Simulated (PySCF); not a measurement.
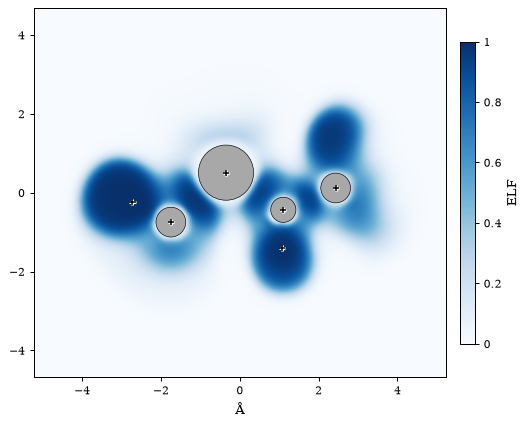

The ELF on a plane through atoms (crosses mark nuclei in the plane; grey discs cover the cores).

Level of theory: PBE0/def2-SVPD, SCF density, gas phase (PySCF).

Candidates:
A. C$_{4}$H$_{14}$N$_{2}$Si (SMILES CN[Si](C)(C)NC)
B. C$_{9}$H$_{16}$O$_{3}$Ti

> Which candidate gave the map?

Candidate A: C$_{4}$H$_{14}$N$_{2}$Si on the plane of atoms Si1, C2 and H3, which holds Si, C, H and N. C–N (1.44 Å): the ELF peaks at about 0.95 between the atoms; localised, covalent bonding. Si–N (1.73 Å): the ELF peaks at about 0.90 between the atoms: a shared but strongly polarised pair.

Of two timed runs behind this (TDDFT PBE0/def2-SVPD), the shorter needed 23 s of wall time and the longer 2.7 min, on 2 threads of AMD EPYC 9R45 or Intel Xeon 6975P-C. Shared hosts.
